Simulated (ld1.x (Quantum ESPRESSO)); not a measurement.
**Pseudopotential generation for Co**

System: cobalt (Co, Z = 27), core [Ar], reference valence 3d6 4s0 4p0 (an ion of charge +3), valence charge 9.
Method: ultrasoft potential, PBE, scalar-relativistic, made with ld1.x (Quantum ESPRESSO) 7.5.

Results in brief:

- outcome: generated, with a ghost state
- cutoffs needed: 90 Ry and 160 Ry (the cutoffs, on a coarse ladder, from which the occupation-weighted sum of valence levels, in a spherical-Bessel basis at the reference potential, stays within 10 and 1 mRy of its value at 400 Ry); ghost states and empty shells don't enter this sum
- ghost test: ghost state below the valence levels: s at -38.8 eV (spherical-Bessel basis up to 400 Ry, 20 bohr box)
- configuration tests: test run stopped at test 5 of 7 (negative rho)
- lowest eigenvalue of the overlap operator S in a Bessel basis (separate test): 0.32 (s channel)
- density cutoff estimated by the generator: 626 Ry
- largest excitation error among the tests solved: +307 meV (all-electron minus pseudo) for 3d7 4s2 4p0
- clearest signs, in the scattering phases, of states that the all-electron atom lacks: p near 0.7 Ry
- range over which the phases arctan(r u′/u) at the test radius agree within 0.05 rad (a looser test near the poles than one of phase shifts): p: up to about 0.8 Ry; d: over the whole range computed; s: not judged, the stored energies step over a narrow level
- hardware: 1 CPU thread, shared host
- wall time: 1.4 s

Notes:

The potential has a bound ghost state, so it can't be used as it stands. An excitation error of 307 meV in its own tests makes this a poorly transferable potential.

The input:
```
 &input
   title='Co', zed=27., rel=1, dft='PBE', iswitch=3,
   config='[Ar] 3d6 4s0 4p0',
   nld=3, rlderiv=2.30, eminld=-5.0, emaxld=5.0, deld=0.02
 /
 &inputp
   pseudotype=3, tm=.true., lloc=-2, rcloc=1.05,
   nlcc=.false.,
   which_augfun='PSQ', rmatch_augfun=0.80,
   file_pseudopw='Co.UPF', file_wfcaegen='ae.wfc', file_wfcncgen='nc.wfc', file_beta='beta', file_chi='chi', file_wfcusgen='us.wfc'
 /
6
4S  1  0   0.00   0.00  1.60  2.10  0.0
4S  1  0   0.00  -1.80  1.60  2.10  0.0
4P  2  1   0.00   0.00  1.45  2.00  0.0
4P  2  1   0.00  -0.50  1.45  2.00  0.0
3D  3  2   6.00   0.00  0.80  1.10  0.0
3D  3  2   0.00  -1.45  0.80  1.10  0.0
 &test
   configts(1)='3d6 4s0 4p0'
 /
```

Input of the test run:
```
 &input
   title='Co', zed=27., rel=1, dft='PBE', iswitch=2,
   config='[Ar] 3d6 4s0 4p0'
 /
 &test
   file_pseudo='Co.UPF', nconf=8,
   configts(1)='3d6 4s0 4p0',
   configts(2)='3d7 4s2 4p0',
   configts(3)='3d7 4s1 4p0',
   configts(4)='3d7 4s0 4p0',
   configts(5)='3d8 4s0 4p0',
   configts(6)='3d7 4s0 4p1',
   configts(7)='3d7 4s1 4p1',
   configts(8)='3d6 4s2 4p1'
 /
```

Run as:
```bash
ld1.x < Co.in > Co.out
```

The program's output:
```
     Program LD1 v.7.5
     --------------------------- All-electron run ----------------------------

     Co
     scalar relativistic calculation

     atomic number is 27.00
     dft =PBE   lsd =0 sic =0 latt =0  beta=0.20 tr2=1.0E-14
     Exchange-correlation= PBE
                           (   1   4   3   4   0   0   0)
     mesh =1193 r(mesh) =  99.89935 a.u. xmin = -7.00 dx = 0.01250
     1 Ry =  13.60569312 eV, c = 137.03599908

     n l     nl                  e(Ry)          e(Ha)          e(eV)
     1 0     1S 1( 2.00)      -560.9633      -280.4816     -7632.2941
     2 0     2S 1( 2.00)       -68.9644       -34.4822      -938.3089
     2 1     2P 1( 6.00)       -59.4775       -29.7388      -809.2332
     3 0     3S 1( 2.00)       -10.3448        -5.1724      -140.7477
     3 1     3P 1( 6.00)        -7.6264        -3.8132      -103.7622
     3 2     3D 1( 6.00)        -3.3197        -1.6598       -45.1663
     4 0     4S 1( 0.00)        -2.3815        -1.1907       -32.4014
     4 1     4P 1( 0.00)        -1.8234        -0.9117       -24.8088

     final scf error:  3.0E-15 reached in  21 iterations

     Etot =   -2781.761040 Ry,   -1390.880520 Ha,  -37847.787048 eV

     Ekin =    2817.856825 Ry,    1408.928412 Ha,   38338.895223 eV
     Encl =   -6596.433992 Ry,   -3298.216996 Ha,  -89749.056603 eV
     Eh   =    1113.407850 Ry,     556.703925 Ha,   15148.685525 eV
     Exc  =    -116.591722 Ry,     -58.295861 Ha,   -1586.311193 eV

     normalization and overlap integrals

     s(1S/1S) =  1.000000  <r> =   0.0562  <r2> =    0.0042  r(max) =   0.0366
     s(2S/2S) =  1.000000  <r> =   0.2554  <r2> =    0.0770  r(max) =   0.2131
     s(2P/2P) =  1.000000  <r> =   0.2250  <r2> =    0.0622  r(max) =   0.1723
     s(3S/3S) =  1.000000  <r> =   0.7682  <r2> =    0.6803  r(max) =   0.6648
     s(3P/3P) =  1.000000  <r> =   0.8052  <r2> =    0.7621  r(max) =   0.6731
     s(3D/3D) =  1.000000  <r> =   0.9402  <r2> =    1.1175  r(max) =   0.6565
     s(4S/4S) =  1.000000  <r> =   2.1901  <r2> =    5.4071  r(max) =   1.9477
     s(4P/4P) =  1.000000  <r> =   2.5119  <r2> =    7.1377  r(max) =   2.2348

     ------------------------ End of All-electron run ------------------------

     --------------------- Generating US pseudopotential ---------------------

      Generating local potential from pseudized AE potential:
      Matching radius rcloc =   1.0500
      Enforcing V''(0)=0 (lloc=-2)

      Local pseudo, rcloc= 1.056 Estimated cut-off energy=    28.06 Ry
      Wfc-us  4S rcutus= 2.126  Estimated cut-off energy=    10.19 Ry
      Wfc-us  4S rcutus= 2.126  Estimated cut-off energy=    11.21 Ry
      Wfc-us  4P rcutus= 2.022  Estimated cut-off energy=    17.83 Ry
      Wfc-us  4P rcutus= 2.022  Estimated cut-off energy=    19.86 Ry
      Wfc-us  3D rcutus= 1.110  Estimated cut-off energy=    93.41 Ry
      Wfc-us  3D rcutus= 1.110  Estimated cut-off energy=   107.06 Ry

     Q pseudized with Bessel functions
     Expected ecutrho=     625.5016 due to l1=  2   l2=  2

     ------------------- End of pseudopotential generation -------------------

     --------------------------- All-electron run ----------------------------

     Co
     scalar relativistic calculation

     atomic number is 27.00
     dft =PBE   lsd =0 sic =0 latt =0  beta=0.20 tr2=1.0E-14
     Exchange-correlation= PBE
                           (   1   4   3   4   0   0   0)
     mesh =1193 r(mesh) =  99.89935 a.u. xmin = -7.00 dx = 0.01250
     1 Ry =  13.60569312 eV, c = 137.03599908

     n l     nl                  e(Ry)          e(Ha)          e(eV)
     1 0     1S 1( 2.00)      -560.9633      -280.4816     -7632.2941
     2 0     2S 1( 2.00)       -68.9644       -34.4822      -938.3089
     2 1     2P 1( 6.00)       -59.4775       -29.7388      -809.2332
     3 0     3S 1( 2.00)       -10.3448        -5.1724      -140.7477
     3 1     3P 1( 6.00)        -7.6264        -3.8132      -103.7622
     3 2     3D 1( 6.00)        -3.3197        -1.6598       -45.1663
     4 0     4S 1( 0.00)        -2.3815        -1.1907       -32.4014
     4 1     4P 1( 0.00)        -1.8234        -0.9117       -24.8088

     final scf error:  3.0E-15 reached in  21 iterations

     Etot =   -2781.761040 Ry,   -1390.880520 Ha,  -37847.787048 eV

     Ekin =    2817.856825 Ry,    1408.928412 Ha,   38338.895223 eV
     Encl =   -6596.433992 Ry,   -3298.216996 Ha,  -89749.056603 eV
     Eh   =    1113.407850 Ry,     556.703925 Ha,   15148.685525 eV
     Exc  =    -116.591722 Ry,     -58.295861 Ha,   -1586.311193 eV

     normalization and overlap integrals

     s(1S/1S) =  1.000000  <r> =   0.0562  <r2> =    0.0042  r(max) =   0.0366
     s(2S/2S) =  1.000000  <r> =   0.2554  <r2> =    0.0770  r(max) =   0.2131
     s(2P/2P) =  1.000000  <r> =   0.2250  <r2> =    0.0622  r(max) =   0.1723
     s(3S/3S) =  1.000000  <r> =   0.7682  <r2> =    0.6803  r(max) =   0.6648
     s(3P/3P) =  1.000000  <r> =   0.8052  <r2> =    0.7621  r(max) =   0.6731
     s(3D/3D) =  1.000000  <r> =   0.9402  <r2> =    1.1175  r(max) =   0.6565
     s(4S/4S) =  1.000000  <r> =   2.1901  <r2> =    5.4071  r(max) =   1.9477
     s(4P/4P) =  1.000000  <r> =   2.5119  <r2> =    7.1377  r(max) =   2.2348

     ------------------------ End of All-electron run ------------------------

     Computing logarithmic derivative in   2.30581
     Computing logarithmic derivative in   2.30581
     Computing the partial wave expansion
     R is outside the sphere for l=    0 j= 0.00
     R is outside the sphere for l=    0 j= 0.00
     R is outside the sphere for l=    1 j= 0.00
     R is outside the sphere for l=    1 j= 0.00
     R is outside the sphere for l=    2 j= 0.00
     R is outside the sphere for l=    2 j= 0.00

     ---------------------- Testing the pseudopotential ----------------------

     Co
     scalar relativistic calculation

     atomic number is 27.00   valence charge is  9.00
     dft =PBE   lsd =0 sic =0 latt =0  beta=0.20 tr2=1.0E-14
     mesh =1193 r(mesh) =  99.89935 xmin = -7.00 dx = 0.01250

     n l     nl             e AE (Ry)        e PS (Ry)    De AE-PS (Ry)
     3 2     3D   1( 6.00)       -3.31966       -3.31967        0.00001
     1 0     4S   1( 0.00)       -2.38146       -2.38146        0.00000
     2 1     4P   1( 0.00)       -1.82341       -1.82342        0.00000

     eps = 6.3E-17  iter =  4

     Etot =   -2781.761040 Ry,   -1390.880520 Ha,  -37847.787048 eV
     Etotps =   -52.716479 Ry,     -26.358239 Ha,    -717.244234 eV

     Ekin =      50.553362 Ry,      25.276681 Ha,     687.813523 eV
     Encl =    -131.928615 Ry,     -65.964307 Ha,   -1794.980247 eV
     Ehrt =      35.242951 Ry,      17.621475 Ha,     479.504776 eV
     Ecxc =      -8.307116 Ry,      -4.153558 Ha,    -113.024074 eV
     Epseu=       1.722940 Ry,       0.861470 Ha,      23.441788 eV

     ---------------------- End of pseudopotential test ----------------------
```

Output of the test run (extracts):
```
     ---------------------- Testing the pseudopotential ----------------------

     Co
     scalar relativistic calculation

     atomic number is 27.00   valence charge is  9.00
     dft =PBE   lsd =0 sic =0 latt =0  beta=0.20 tr2=1.0E-14
     mesh =1193 r(mesh) =  99.89935 xmin = -7.00 dx = 0.01250

     n l     nl             e AE (Ry)        e PS (Ry)    De AE-PS (Ry)
     3 2     3D   1( 6.00)       -3.31966       -3.31967        0.00001
     1 0     4S   1( 0.00)       -2.38146       -2.38146        0.00000
     2 1     4P   1( 0.00)       -1.82341       -1.82342        0.00000

     eps = 6.3E-17  iter =  4

     Etot =   -2781.761040 Ry,   -1390.880520 Ha,  -37847.787048 eV
     Etotps =   -52.716479 Ry,     -26.358239 Ha,    -717.244234 eV

     Ekin =      50.553362 Ry,      25.276681 Ha,     687.813523 eV
     Encl =    -131.928615 Ry,     -65.964307 Ha,   -1794.980247 eV
     Ehrt =      35.242951 Ry,      17.621475 Ha,     479.504776 eV
     Ecxc =      -8.307116 Ry,      -4.153558 Ha,    -113.024074 eV
     Epseu=       1.722940 Ry,       0.861470 Ha,      23.441788 eV

     ---------------------- End of pseudopotential test ----------------------

     ---------------------- Testing the pseudopotential ----------------------

     Co
     scalar relativistic calculation

     atomic number is 27.00   valence charge is  9.00
     dft =PBE   lsd =0 sic =0 latt =0  beta=0.20 tr2=1.0E-14
     mesh =1193 r(mesh) =  99.89935 xmin = -7.00 dx = 0.01250

     n l     nl             e AE (Ry)        e PS (Ry)    De AE-PS (Ry)
     3 2     3D   1( 7.00)       -0.60298       -0.59559       -0.00739  !
     1 0     4S   1( 2.00)       -0.40202       -0.41317        0.01115  !
     2 1     4P   1( 0.00)       -0.09383       -0.09869        0.00486

     eps = 7.3E-15  iter = 47

     Etot =   -2786.294851 Ry,   -1393.147426 Ha,  -37909.472698 eV
     Etotps =   -57.272855 Ry,     -28.636428 Ha,    -779.236890 eV
     dEtot_ae =      -4.533812 Ry
     dEtot_ps =      -4.556376 Ry,   Delta E=       0.022565 Ry

     Ekin =      53.748006 Ry,      26.874003 Ha,     731.278880 eV
     Encl =    -158.511650 Ry,     -79.255825 Ha,   -2156.660860 eV
     Ehrt =      55.295377 Ry,      27.647688 Ha,     752.331930 eV
     Ecxc =     -10.182990 Ry,      -5.091495 Ha,    -138.546630 eV
     Epseu=       2.378401 Ry,       1.189200 Ha,      32.359789 eV

     ---------------------- End of pseudopotential test ----------------------

     ---------------------- Testing the pseudopotential ----------------------

     Co
     scalar relativistic calculation

     atomic number is 27.00   valence charge is  9.00
     dft =PBE   lsd =0 sic =0 latt =0  beta=0.20 tr2=1.0E-14
     mesh =1193 r(mesh) =  99.89935 xmin = -7.00 dx = 0.01250

     n l     nl             e AE (Ry)        e PS (Ry)    De AE-PS (Ry)
     3 2     3D   1( 7.00)       -1.24646       -1.24171       -0.00475
     1 0     4S   1( 1.00)       -0.93803       -0.95372        0.01569  !
     2 1     4P   1( 0.00)       -0.54886       -0.55994        0.01107  !

     eps = 8.2E-15  iter = 36

     Etot =   -2785.631149 Ry,   -1392.815574 Ha,  -37900.442564 eV
     Etotps =   -56.595260 Ry,     -28.297630 Ha,    -770.017736 eV
     dEtot_ae =      -3.870109 Ry
     dEtot_ps =      -3.878781 Ry,   Delta E=       0.008672 Ry

     Ekin =      54.320537 Ry,      27.160268 Ha,     739.068550 eV
     Encl =    -152.808350 Ry,     -76.404175 Ha,   -2079.063518 eV
     Ehrt =      49.845117 Ry,      24.922559 Ha,     678.177370 eV
     Ecxc =      -9.787880 Ry,      -4.893940 Ha,    -133.170885 eV
     Epseu=       1.835316 Ry,       0.917658 Ha,      24.970747 eV

     ---------------------- End of pseudopotential test ----------------------

     ---------------------- Testing the pseudopotential ----------------------

     Co
     scalar relativistic calculation

     atomic number is 27.00   valence charge is  9.00
     dft =PBE   lsd =0 sic =0 latt =0  beta=0.20 tr2=1.0E-14
     mesh =1193 r(mesh) =  99.89935 xmin = -7.00 dx = 0.01250

     n l     nl             e AE (Ry)        e PS (Ry)    De AE-PS (Ry)
     3 2     3D   1( 7.00)       -1.98916       -1.98000       -0.00916  !
     1 0     4S   1( 0.00)       -1.53869       -1.76238        0.22369  !
     2 1     4P   1( 0.00)       -1.07841       -1.09276        0.01435  !

     eps = 7.9E-15  iter = 20

     Etot =   -2784.397424 Ry,   -1392.198712 Ha,  -37883.656885 eV
     Etotps =   -55.346110 Ry,     -27.673055 Ha,    -753.022181 eV
     dEtot_ae =      -2.636384 Ry
     dEtot_ps =      -2.629631 Ry,   Delta E=      -0.006754 Ry

     Ekin =      54.905582 Ry,      27.452791 Ha,     747.028494 eV
     Encl =    -146.274751 Ry,     -73.137375 Ha,   -1990.169373 eV
     Ehrt =      44.263906 Ry,      22.131953 Ha,     602.241118 eV
     Ecxc =      -9.399553 Ry,      -4.699776 Ha,    -127.887431 eV
     Epseu=       1.158707 Ry,       0.579353 Ha,      15.765010 eV

     ---------------------- End of pseudopotential test ----------------------

     ---------------------- Testing the pseudopotential ----------------------

     Co
     scalar relativistic calculation

     atomic number is 27.00   valence charge is  9.00
     dft =PBE   lsd =0 sic =0 latt =0  beta=0.20 tr2=1.0E-14
     mesh =1193 r(mesh) =  99.89935 xmin = -7.00 dx = 0.01250

     n l     nl             e AE (Ry)        e PS (Ry)    De AE-PS (Ry)
     3 2     3D   1( 8.00)       -0.89978       -0.90109        0.00131
     1 0     4S   1( 0.00)       -0.82023       -0.84005        0.01982  !
     2 1     4P   1( 0.00)       -0.46842       -0.48415        0.01573  !

     eps = 7.8E-16  iter = 13

     Etot =   -2785.819239 Ry,   -1392.909620 Ha,  -37903.001666 eV
     Etotps =   -56.763232 Ry,     -28.381616 Ha,    -772.303111 eV
     dEtot_ae =      -4.058200 Ry
     dEtot_ps =      -4.046753 Ry,   Delta E=      -0.011447 Ry

     Ekin =      57.542779 Ry,      28.771389 Ha,     782.909390 eV
     Encl =    -157.440576 Ry,     -78.720288 Ha,   -2142.088165 eV
     Ehrt =      52.590135 Ry,      26.295068 Ha,     715.525241 eV
     Ecxc =     -10.239393 Ry,      -5.119697 Ha,    -139.314041 eV
     Epseu=       0.783824 Ry,       0.391912 Ha,      10.664464 eV

     ---------------------- End of pseudopotential test ----------------------
```

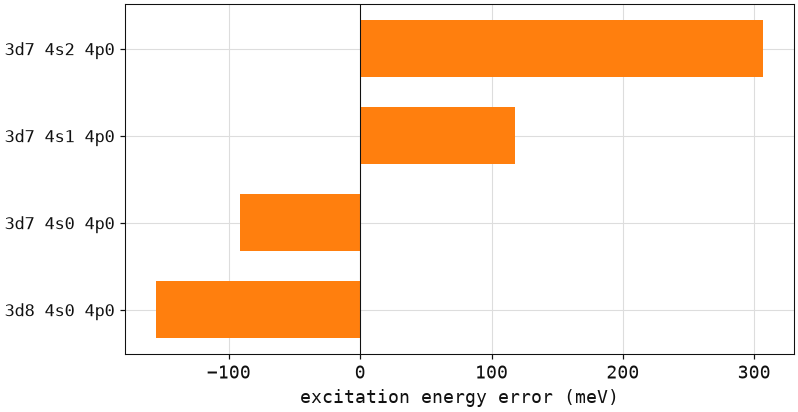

Figure 1. Errors, all-electron minus pseudo, of the energies of valence configurations relative to the unpolarised reference 3d6 4s0 4p0. Not all tests gave a result: test run stopped at test 5 of 7 (negative rho).

- Worst configuration: 3d7 4s2 4p0 (neutral): the error is +307 meV on an all-electron energy of -61.69 eV relative to the reference, or 0.5 %.
- Configurations within 10 meV and within 50 meV: 0 and 0 of 4. The potential isn't sound: its ghost test gives ghost state below the valence levels: s at -38.8 eV.

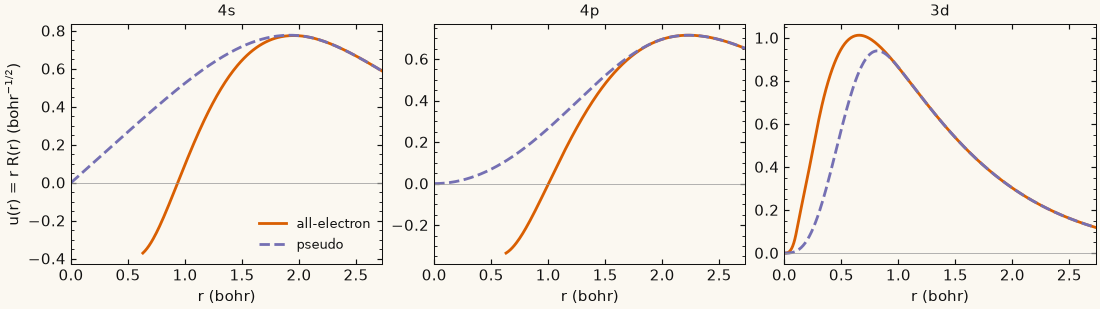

Figure 2. Partial waves u(r) = r R(r), all-electron (solid) and pseudo (dashed). The innermost oscillations of some all-electron curves aren't drawn. Reference configuration 3d6 4s0 4p0.

- Matching radii: 4s at 2.10 bohr; 4p at 2.00 bohr; 3d at 1.10 bohr. The curves merge smoothly, so the plot gives these only roughly.
- Nodes of the pseudo-waves: 4s has no node; 4p has no node; 3d has no node.

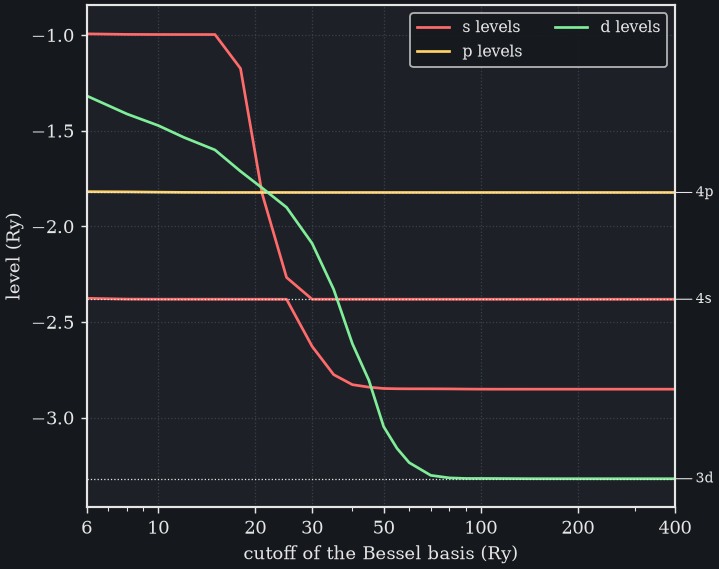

Figure 3. The pseudo-atom Hamiltonian at the reference potential is diagonalised in spherical Bessel functions (20 bohr box) up to the cutoff. Curves: the lowest levels of each channel that holds a bound state. Dotted lines: the all-electron valence levels.

- Ghost states: ghost state below the valence levels: s at -38.8 eV. A ghost is a state of the pseudo-atom that lies below a valence level of its channel, or is bound in a channel without one, and matches no all-electron valence level; bound levels above the valence ones can be real empty states. In Ry: s -2.85.
- Onset of the ghost: the lowest s curve lies clearly below the lowest valence level of its channel from about 30 Ry on and ends at -2.85 Ry.
- All-electron valence levels: 4s: -2.38 Ry; 4p: -1.82 Ry; 3d: -3.3 Ry.

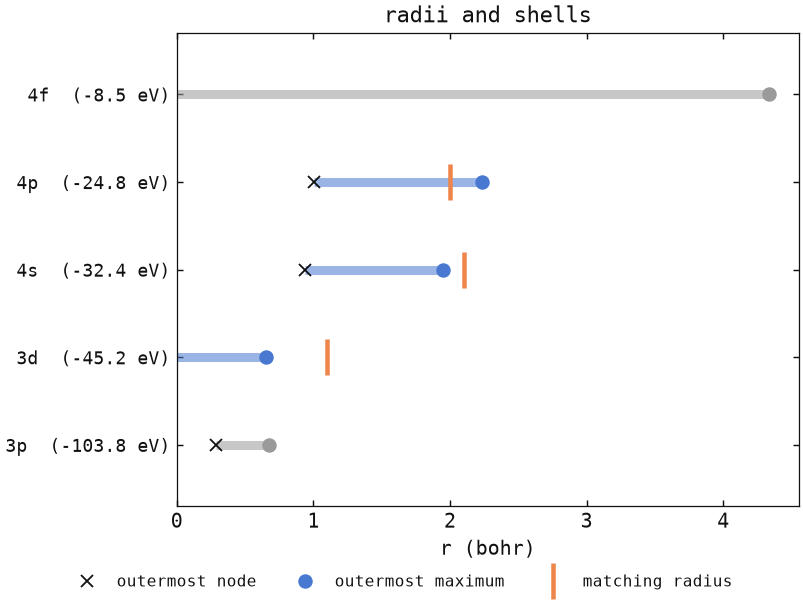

Figure 4. Outer shells of the all-electron reference atom: each bar runs from the outermost node (or the nucleus) to the outermost maximum of u(r); the tick is the radius chosen for the pseudo-wave. Shells without a tick have no pseudo-wave of their own. Levels, nodes and maxima are from ld1.x, scalar-relativistic.

- Radii against the shells: 3d: 1.10 bohr, outside the maximum; 4s: 2.10 bohr, outside the maximum; 4p: 2.00 bohr, between node and maximum.
